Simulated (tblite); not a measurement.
## Geometry relaxation, with input and output: CH$_{6}$Si

System: CH$_{6}$Si (methylsilane), SMILES C[SiH3].
Method: GFN2-xTB geometry optimisation, gas phase (tblite 0.8.0).

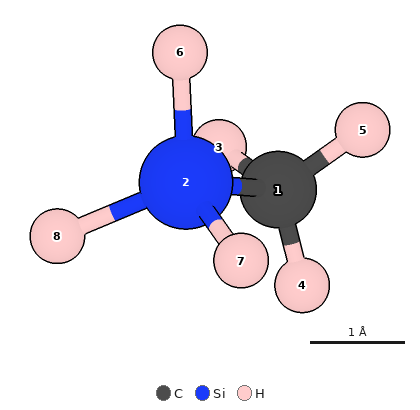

Figure 1. The structure as given in the input (ball-and-stick view, seen at an oblique angle; atoms are numbered from 1 in the order of the input).

## Input file
```
{"job": {"kind": "relax", "xc": "GFN2-xTB", "basis": "xTB"}, "charge": 0, "multiplicity": 1}
C     -0.967200    -0.127100    -0.000700
Si     0.869800     0.103500    -0.036600
H     -1.357400     0.528800     0.820100
H     -1.178100    -1.171000     0.150800
H     -1.442600     0.252700    -0.930200
H      1.108400     1.439100    -0.535900
H      1.535900    -0.925500    -0.863800
H      1.449300    -0.081900     1.347100
```

The first line tells a small driver script what to run in tblite; the rest is the geometry in Å.

Run on 1 CPU thread, shared host.

Launched with:
```bash
OMP_NUM_THREADS=1 python <driver script> task.json out
```

## Log
```
step      E/eV     max force
  0    -188.15373    1.541
  1    -188.22161    0.598
  2    -188.24217    0.478
  3    -188.25728    0.371
  4    -188.26777    0.352
  5    -188.27308    0.196
  6    -188.27639    0.233
  7    -188.27987    0.173
  8    -188.28246    0.174
  9    -188.28428    0.119
 10    -188.28554    0.118
 11    -188.28639    0.087
 12    -188.28698    0.081
 13    -188.28729    0.060
 14    -188.28750    0.040
 15    -188.28776    0.071
 16    -188.28807    0.072
 17    -188.28829    0.051
 18    -188.28841    0.037
 19    -188.28850    0.043
 20    -188.28864    0.071
 21    -188.28887    0.084
 22    -188.28912    0.063
 23    -188.28925    0.022
 24    -188.28929    0.019
 25    -188.28932    0.020
 26    -188.28938    0.037
 27    -188.28954    0.063
 28    -188.28992    0.097
 29    -188.29072    0.135
 30    -188.29156    0.133
 31    -188.29213    0.054
 32    -188.29244    0.033
 33    -188.29252    0.035
 34    -188.29263    0.029
 35    -188.29266    0.010
 36    -188.29267    0.009
```

## Trajectory as extended XYZ (Å, eV, eV/Å), 26 of the 37 frames kept, from step=0 to step=36
```
8
Properties=species:S:1:pos:R:3:forces:R:3 step=0 energy=-188.15373
C    -0.9672   -0.1271   -0.0007   -0.8800   1.2090   0.0310
Si    0.8698    0.1035   -0.0366    1.3910  -0.4240   0.5100
H    -1.3574    0.5288    0.8201    0.0160  -0.9240  -0.5760
H    -1.1781   -1.1710    0.1508   -0.5550  -0.0460   0.1420
H    -1.4426    0.2527   -0.9302    0.2230  -0.5230   0.5670
H     1.1084    1.4391   -0.5359    0.2360   0.3180  -0.0980
H     1.5359   -0.9255   -0.8638   -0.1380   0.2200   0.0260
H     1.4493   -0.0819    1.3471   -0.2930   0.1700  -0.6020
8
Properties=species:S:1:pos:R:3:forces:R:3 step=1 energy=-188.22161
C    -0.9798   -0.1098   -0.0002    0.1520   0.0300   0.0640
Si    0.8897    0.0975   -0.0293    0.4870  -0.0910   0.2440
H    -1.3572    0.5156    0.8118   -0.2390  -0.4310  -0.0820
H    -1.1860   -1.1716    0.1528   -0.4330   0.4070   0.0680
H    -1.4394    0.2453   -0.9221   -0.0110  -0.2530   0.1110
H     1.1118    1.4437   -0.5373    0.2370   0.1360  -0.0280
H     1.5339   -0.9224   -0.8634   -0.0420   0.0810  -0.0640
H     1.4451   -0.0794    1.3385   -0.1520   0.1200  -0.3140
8
Properties=species:S:1:pos:R:3:forces:R:3 step=3 energy=-188.25728
C    -0.9711   -0.1052    0.0017    0.3220  -0.1510   0.0030
Si    0.9136    0.0949   -0.0201   -0.1840   0.2010  -0.2520
H    -1.3708    0.4928    0.8087   -0.2310  -0.0700   0.1510
H    -1.2105   -1.1533    0.1573   -0.2580   0.1020   0.0640
H    -1.4390    0.2312   -0.9159    0.0060  -0.0720  -0.0770
H     1.1254    1.4500   -0.5382    0.2170  -0.0330   0.0400
H     1.5322   -0.9184   -0.8676    0.0440  -0.0200  -0.1210
H     1.4384   -0.0731    1.3250    0.0840   0.0430   0.1920
8
Properties=species:S:1:pos:R:3:forces:R:3 step=4 energy=-188.26777
C    -0.9612   -0.1055    0.0025    0.0210  -0.0810   0.0320
Si    0.9200    0.0984   -0.0221   -0.2080   0.1480  -0.2430
H    -1.3815    0.4813    0.8104   -0.1160   0.0010   0.0940
H    -1.2268   -1.1441    0.1607   -0.1270  -0.0590   0.0520
H    -1.4385    0.2234   -0.9146    0.0640  -0.0180  -0.0700
H     1.1361    1.4520   -0.5377    0.2060  -0.0100   0.0260
H     1.5324   -0.9171   -0.8721    0.0500  -0.0150  -0.1140
H     1.4376   -0.0695    1.3239    0.1110   0.0350   0.2220
8
Properties=species:S:1:pos:R:3:forces:R:3 step=6 energy=-188.27639
C    -0.9574   -0.1081    0.0053   -0.2280  -0.0140   0.0470
Si    0.9195    0.1050   -0.0305   -0.0400  -0.0480   0.0460
H    -1.3946    0.4709    0.8144   -0.0070   0.0420   0.0010
H    -1.2455   -1.1398    0.1659    0.0010  -0.1400   0.0270
H    -1.4343    0.2159   -0.9158    0.0720   0.0140  -0.0280
H     1.1553    1.4548   -0.5368    0.1690   0.0420  -0.0080
H     1.5344   -0.9157   -0.8809    0.0060   0.0490  -0.0610
H     1.4407   -0.0641    1.3293    0.0260   0.0570  -0.0240
8
Properties=species:S:1:pos:R:3:forces:R:3 step=7 energy=-188.27987
C    -0.9621   -0.1107    0.0080   -0.1640  -0.0080   0.0330
Si    0.9166    0.1069   -0.0336    0.0220  -0.0940   0.1440
H    -1.4006    0.4686    0.8167    0.0000   0.0470  -0.0260
H    -1.2533   -1.1424    0.1690    0.0290  -0.1120   0.0110
H    -1.4303    0.2134   -0.9178    0.0340   0.0120  -0.0050
H     1.1689    1.4570   -0.5365    0.1270   0.0080  -0.0010
H     1.5357   -0.9139   -0.8867   -0.0290   0.0870  -0.0210
H     1.4432   -0.0601    1.3319   -0.0200   0.0610  -0.1340
8
Properties=species:S:1:pos:R:3:forces:R:3 step=9 energy=-188.28428
C    -0.9733   -0.1158    0.0129    0.0460  -0.0180   0.0010
Si    0.9117    0.1065   -0.0324    0.0080  -0.0270   0.0800
H    -1.4095    0.4684    0.8191   -0.0200   0.0270  -0.0470
H    -1.2621   -1.1509    0.1735    0.0400  -0.0030  -0.0100
H    -1.4239    0.2108   -0.9208   -0.0290  -0.0110   0.0310
H     1.1935    1.4583   -0.5355    0.0430  -0.0990   0.0370
H     1.5355   -0.9066   -0.8956   -0.0650   0.0980   0.0200
H     1.4462   -0.0519    1.3296   -0.0250   0.0350  -0.1110
8
Properties=species:S:1:pos:R:3:forces:R:3 step=10 energy=-188.28554
C    -0.9759   -0.1176    0.0143    0.0860  -0.0130  -0.0060
Si    0.9104    0.1055   -0.0299   -0.0280   0.0190  -0.0040
H    -1.4122    0.4694    0.8185   -0.0240   0.0110  -0.0440
H    -1.2632   -1.1539    0.1745    0.0370   0.0300  -0.0100
H    -1.4227    0.2100   -0.9209   -0.0360  -0.0220   0.0330
H     1.2015    1.4561   -0.5342    0.0200  -0.1080   0.0430
H     1.5338   -0.9020   -0.8975   -0.0580   0.0690   0.0120
H     1.4465   -0.0486    1.3261    0.0030   0.0150  -0.0230
8
Properties=species:S:1:pos:R:3:forces:R:3 step=12 energy=-188.28698
C    -0.9755   -0.1194    0.0155    0.0250   0.0130  -0.0120
Si    0.9078    0.1052   -0.0274   -0.0310   0.0290  -0.0410
H    -1.4161    0.4706    0.8152   -0.0140  -0.0060  -0.0210
H    -1.2622   -1.1558    0.1751    0.0320   0.0280   0.0020
H    -1.4232    0.2077   -0.9192   -0.0280  -0.0290   0.0060
H     1.2111    1.4488   -0.5309    0.0110  -0.0260   0.0170
H     1.5290   -0.8938   -0.8993   -0.0270  -0.0010  -0.0250
H     1.4471   -0.0445    1.3218    0.0310  -0.0080   0.0740
8
Properties=species:S:1:pos:R:3:forces:R:3 step=13 energy=-188.28729
C    -0.9748   -0.1194    0.0155   -0.0110   0.0200  -0.0110
Si    0.9068    0.1057   -0.0275   -0.0010   0.0080  -0.0020
H    -1.4174    0.4707    0.8138   -0.0090  -0.0030  -0.0100
H    -1.2613   -1.1554    0.1753    0.0320   0.0120   0.0070
H    -1.4240    0.2064   -0.9185   -0.0250  -0.0240  -0.0100
H     1.2138    1.4464   -0.5297    0.0130   0.0150   0.0020
H     1.5272   -0.8918   -0.9003   -0.0200  -0.0160  -0.0330
H     1.4479   -0.0437    1.3222    0.0210  -0.0100   0.0550
8
Properties=species:S:1:pos:R:3:forces:R:3 step=14 energy=-188.28750
C    -0.9746   -0.1192    0.0154   -0.0250   0.0190  -0.0090
Si    0.9062    0.1061   -0.0276    0.0250  -0.0090   0.0290
H    -1.4185    0.4706    0.8128   -0.0080   0.0030  -0.0020
H    -1.2603   -1.1550    0.1757    0.0300  -0.0010   0.0110
H    -1.4250    0.2051   -0.9184   -0.0230  -0.0190  -0.0200
H     1.2158    1.4453   -0.5289    0.0130   0.0350  -0.0040
H     1.5257   -0.8908   -0.9016   -0.0190  -0.0190  -0.0300
H     1.4488   -0.0433    1.3235    0.0080  -0.0090   0.0260
8
Properties=species:S:1:pos:R:3:forces:R:3 step=16 energy=-188.28807
C    -0.9751   -0.1176    0.0143   -0.0170   0.0050  -0.0010
Si    0.9061    0.1069   -0.0257    0.0500  -0.0170   0.0490
H    -1.4224    0.4710    0.8102   -0.0080   0.0160   0.0100
H    -1.2553   -1.1540    0.1774    0.0180  -0.0190   0.0170
H    -1.4292    0.2002   -0.9196   -0.0060  -0.0070  -0.0300
H     1.2226    1.4444   -0.5269    0.0070   0.0420  -0.0020
H     1.5198   -0.8891   -0.9071   -0.0230  -0.0090  -0.0030
H     1.4516   -0.0428    1.3282   -0.0220  -0.0110  -0.0400
8
Properties=species:S:1:pos:R:3:forces:R:3 step=17 energy=-188.28829
C    -0.9756   -0.1166    0.0137   -0.0010  -0.0030   0.0030
Si    0.9069    0.1070   -0.0239    0.0290  -0.0010   0.0200
H    -1.4242    0.4717    0.8091   -0.0060   0.0140   0.0060
H    -1.2521   -1.1540    0.1785    0.0100  -0.0150   0.0170
H    -1.4314    0.1977   -0.9208    0.0090  -0.0060  -0.0200
H     1.2256    1.4447   -0.5259    0.0030   0.0280   0.0070
H     1.5164   -0.8886   -0.9097   -0.0220  -0.0030   0.0100
H     1.4525   -0.0431    1.3299   -0.0240  -0.0150  -0.0430
8
Properties=species:S:1:pos:R:3:forces:R:3 step=19 energy=-188.28850
C    -0.9757   -0.1159    0.0133    0.0130  -0.0050   0.0050
Si    0.9084    0.1074   -0.0224   -0.0200   0.0230  -0.0310
H    -1.4256    0.4729    0.8083    0.0000   0.0030  -0.0100
H    -1.2489   -1.1545    0.1801    0.0050   0.0040   0.0140
H    -1.4325    0.1957   -0.9225    0.0240  -0.0120   0.0030
H     1.2274    1.4462   -0.5247    0.0010   0.0080   0.0160
H     1.5129   -0.8887   -0.9109   -0.0140  -0.0030   0.0120
H     1.4522   -0.0443    1.3295   -0.0080  -0.0190  -0.0100
8
Properties=species:S:1:pos:R:3:forces:R:3 step=20 energy=-188.28864
C    -0.9755   -0.1157    0.0134    0.0130  -0.0030   0.0050
Si    0.9089    0.1083   -0.0223   -0.0430   0.0290  -0.0480
H    -1.4264    0.4739    0.8077    0.0040  -0.0030  -0.0190
H    -1.2469   -1.1548    0.1817    0.0030   0.0150   0.0120
H    -1.4321    0.1941   -0.9235    0.0270  -0.0160   0.0150
H     1.2285    1.4477   -0.5235    0.0000   0.0010   0.0170
H     1.5103   -0.8889   -0.9111   -0.0070  -0.0040   0.0060
H     1.4514   -0.0457    1.3285    0.0030  -0.0190   0.0120
8
Properties=species:S:1:pos:R:3:forces:R:3 step=22 energy=-188.28912
C    -0.9744   -0.1150    0.0138    0.0010   0.0010   0.0010
Si    0.9088    0.1133   -0.0238   -0.0490   0.0130  -0.0370
H    -1.4302    0.4771    0.8036    0.0100  -0.0040  -0.0270
H    -1.2391   -1.1549    0.1890   -0.0040   0.0250   0.0060
H    -1.4296    0.1859   -0.9268    0.0170  -0.0190   0.0240
H     1.2347    1.4537   -0.5176   -0.0040  -0.0050   0.0110
H     1.4990   -0.8893   -0.9127    0.0130   0.0000  -0.0120
H     1.4490   -0.0520    1.3253    0.0170  -0.0120   0.0330
8
Properties=species:S:1:pos:R:3:forces:R:3 step=23 energy=-188.28925
C    -0.9740   -0.1147    0.0140   -0.0030   0.0010   0.0010
Si    0.9079    0.1152   -0.0247   -0.0200  -0.0030  -0.0090
H    -1.4317    0.4781    0.8016    0.0070   0.0050  -0.0180
H    -1.2366   -1.1544    0.1917   -0.0070   0.0140   0.0070
H    -1.4286    0.1826   -0.9275    0.0050  -0.0140   0.0100
H     1.2373    1.4556   -0.5153   -0.0070  -0.0020   0.0070
H     1.4952   -0.8892   -0.9139    0.0150   0.0050  -0.0140
H     1.4486   -0.0542    1.3249    0.0110  -0.0080   0.0150
8
Properties=species:S:1:pos:R:3:forces:R:3 step=24 energy=-188.28929
C    -0.9740   -0.1147    0.0141   -0.0030   0.0000   0.0000
Si    0.9073    0.1155   -0.0251    0.0010  -0.0090   0.0060
H    -1.4321    0.4783    0.8008    0.0030   0.0120  -0.0090
H    -1.2363   -1.1540    0.1924   -0.0090   0.0040   0.0090
H    -1.4283    0.1814   -0.9274   -0.0010  -0.0090  -0.0020
H     1.2381    1.4558   -0.5146   -0.0090   0.0000   0.0060
H     1.4946   -0.8889   -0.9145    0.0130   0.0090  -0.0110
H     1.4488   -0.0547    1.3252    0.0040  -0.0060   0.0010
8
Properties=species:S:1:pos:R:3:forces:R:3 step=26 energy=-188.28938
C    -0.9741   -0.1147    0.0142    0.0010  -0.0030  -0.0010
Si    0.9065    0.1151   -0.0251    0.0310  -0.0110   0.0170
H    -1.4322    0.4798    0.7990   -0.0040   0.0220   0.0070
H    -1.2369   -1.1531    0.1941   -0.0110  -0.0130   0.0140
H    -1.4282    0.1793   -0.9274   -0.0080  -0.0020  -0.0210
H     1.2381    1.4559   -0.5133   -0.0110  -0.0010   0.0060
H     1.4953   -0.8877   -0.9164    0.0070   0.0140  -0.0030
H     1.4496   -0.0557    1.3258   -0.0060  -0.0050  -0.0200
8
Properties=species:S:1:pos:R:3:forces:R:3 step=27 energy=-188.28954
C    -0.9742   -0.1147    0.0144    0.0040  -0.0060  -0.0020
Si    0.9058    0.1145   -0.0251    0.0570  -0.0100   0.0240
H    -1.4325    0.4834    0.7958   -0.0090   0.0280   0.0190
H    -1.2376   -1.1519    0.1981   -0.0130  -0.0260   0.0210
H    -1.4277    0.1749   -0.9283   -0.0130   0.0050  -0.0380
H     1.2376    1.4566   -0.5103   -0.0130  -0.0050   0.0080
H     1.4961   -0.8854   -0.9197    0.0000   0.0190   0.0050
H     1.4505   -0.0586    1.3259   -0.0140  -0.0050  -0.0350
8
Properties=species:S:1:pos:R:3:forces:R:3 step=29 energy=-188.29072
C    -0.9740   -0.1148    0.0159   -0.0080  -0.0110  -0.0160
Si    0.9046    0.1117   -0.0251    0.1310   0.0020   0.0330
H    -1.4361    0.5174    0.7671   -0.0100   0.0170   0.0390
H    -1.2402   -1.1432    0.2374   -0.0160  -0.0410   0.0470
H    -1.4222    0.1347   -0.9397   -0.0210   0.0250  -0.0740
H     1.2336    1.4663   -0.4813   -0.0180  -0.0290   0.0120
H     1.4973   -0.8658   -0.9464   -0.0260   0.0410   0.0400
H     1.4552   -0.0875    1.3229   -0.0330  -0.0030  -0.0800
8
Properties=species:S:1:pos:R:3:forces:R:3 step=30 energy=-188.29156
C    -0.9733   -0.1149    0.0173   -0.0550  -0.0070  -0.0270
Si    0.9055    0.1100   -0.0254    0.1300   0.0110   0.0270
H    -1.4404    0.5552    0.7351    0.0190  -0.0440  -0.0030
H    -1.2420   -1.1337    0.2830   -0.0080   0.0140   0.0490
H    -1.4153    0.0895   -0.9535   -0.0060   0.0210  -0.0300
H     1.2289    1.4778   -0.4480   -0.0140  -0.0470   0.0100
H     1.4961   -0.8440   -0.9742   -0.0360   0.0520   0.0600
H     1.4587   -0.1212    1.3166   -0.0310   0.0000  -0.0870
8
Properties=species:S:1:pos:R:3:forces:R:3 step=32 energy=-188.29244
C    -0.9727   -0.1151    0.0168   -0.0050  -0.0070  -0.0280
Si    0.9092    0.1108   -0.0256   -0.0260   0.0060   0.0040
H    -1.4406    0.5655    0.7234    0.0150  -0.0260   0.0010
H    -1.2428   -1.1287    0.3007    0.0010   0.0140   0.0300
H    -1.4120    0.0746   -0.9586   -0.0050   0.0130  -0.0160
H     1.2257    1.4808   -0.4359    0.0070  -0.0020  -0.0060
H     1.4936   -0.8353   -0.9797    0.0000   0.0100   0.0100
H     1.4577   -0.1339    1.3097    0.0130  -0.0090   0.0050
8
Properties=species:S:1:pos:R:3:forces:R:3 step=33 energy=-188.29252
C    -0.9728   -0.1152    0.0162    0.0030  -0.0050  -0.0190
Si    0.9092    0.1112   -0.0254   -0.0350   0.0040   0.0010
H    -1.4405    0.5646    0.7235    0.0120  -0.0170   0.0020
H    -1.2424   -1.1284    0.3014    0.0000   0.0090   0.0210
H    -1.4121    0.0749   -0.9590   -0.0070   0.0100  -0.0150
H     1.2263    1.4807   -0.4360    0.0070   0.0040  -0.0070
H     1.4928   -0.8351   -0.9791    0.0050   0.0040   0.0030
H     1.4577   -0.1339    1.3093    0.0150  -0.0090   0.0130
8
Properties=species:S:1:pos:R:3:forces:R:3 step=35 energy=-188.29266
C    -0.9734   -0.1157    0.0143    0.0020   0.0010   0.0030
Si    0.9080    0.1113   -0.0248   -0.0100   0.0020  -0.0020
H    -1.4396    0.5654    0.7211    0.0020   0.0020  -0.0030
H    -1.2430   -1.1267    0.3074   -0.0020   0.0000  -0.0050
H    -1.4124    0.0725   -0.9617   -0.0060  -0.0040   0.0030
H     1.2265    1.4809   -0.4339    0.0040   0.0050  -0.0030
H     1.4930   -0.8320   -0.9804    0.0050   0.0000   0.0020
H     1.4591   -0.1370    1.3090    0.0050  -0.0050   0.0050
8
Properties=species:S:1:pos:R:3:forces:R:3 step=36 energy=-188.29267
C    -0.9735   -0.1157    0.0143   -0.0040   0.0010   0.0020
Si    0.9078    0.1110   -0.0247    0.0000   0.0030   0.0000
H    -1.4395    0.5673    0.7194    0.0020   0.0000  -0.0040
H    -1.2435   -1.1260    0.3097   -0.0010   0.0020  -0.0060
H    -1.4123    0.0703   -0.9623   -0.0040  -0.0050   0.0070
H     1.2260    1.4814   -0.4324    0.0030   0.0020  -0.0020
H     1.4936   -0.8306   -0.9818    0.0020   0.0020   0.0050
H     1.4596   -0.1388    1.3089    0.0020  -0.0040  -0.0010
```

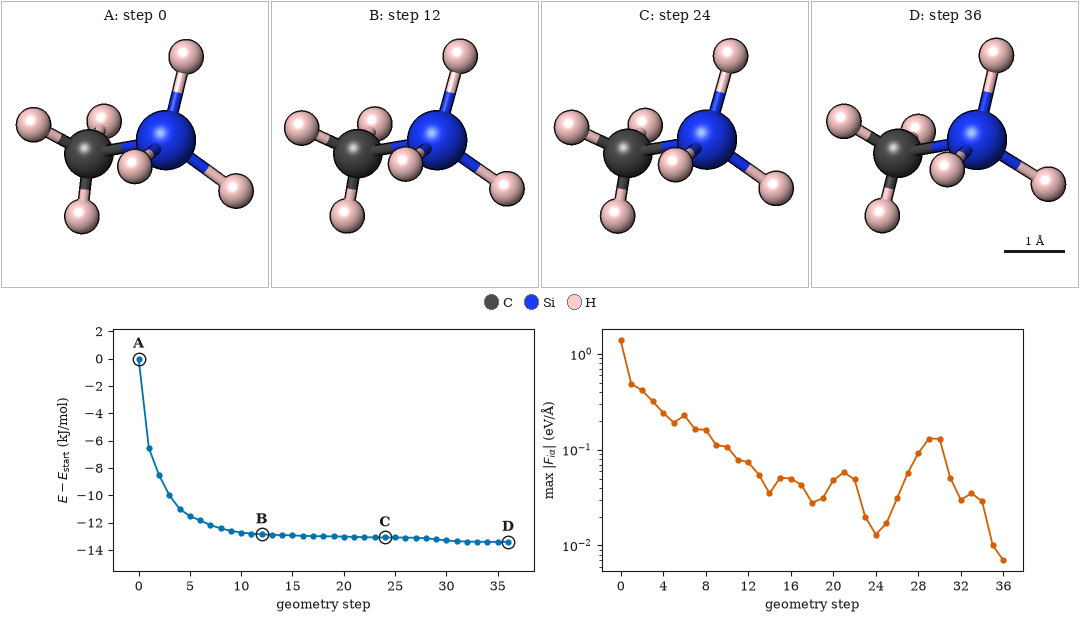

Figure 2. Frames of the relaxation (ball-and-stick view, seen at a tilt) above the curves, on which the letters mark them (steps are counted from 0).

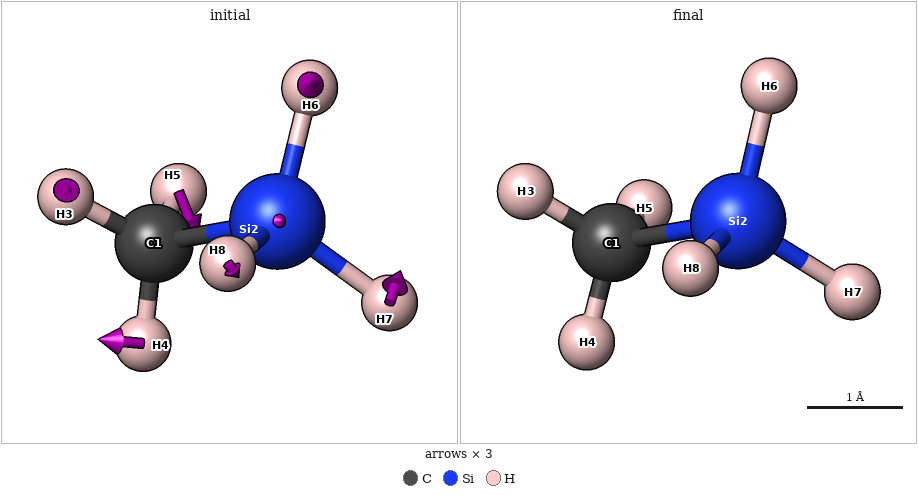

Figure 3. Before (left) and after (right) the relaxation, at one scale (ball-and-stick view, seen at a tilt). The pink arrows give the displacements, magnified 3 times. H5 moves most after the best rigid fit: 0.19 Å. By element the largest moves are H 0.19 Å, Si 0.04 Å, C 0.02 Å. Distances before and after: Si2–H8 1.512 → 1.465 Å, C1–Si2 1.852 → 1.895 Å, C1–H3 1.121 → 1.087 Å, C1–H5 1.111 → 1.087 Å. Among the angles that change: H3–C1–H4 113.4° → 107.5°, H7–Si2–H8 104.7° → 109.5°, Si2–C1–H3 106.7° → 111.3°. The energy falls by 13.4 kJ/mol in 36 geometry steps. The largest force component goes from 1.4 to 0.007 eV/Å. (Atoms are counted from 1 in the order of the input.)

## Summary

| quantity | value |
| --- | --- |
| outcome | converged |
| total energy | −188.2927 eV |
| peak memory | 0.19 GiB |

The GFN2-xTB geometry optimisation behind this (8 atoms in its input) took 0.09 s on one thread of Intel Xeon at 2.8 GHz. The machine was shared, so the time is rough.
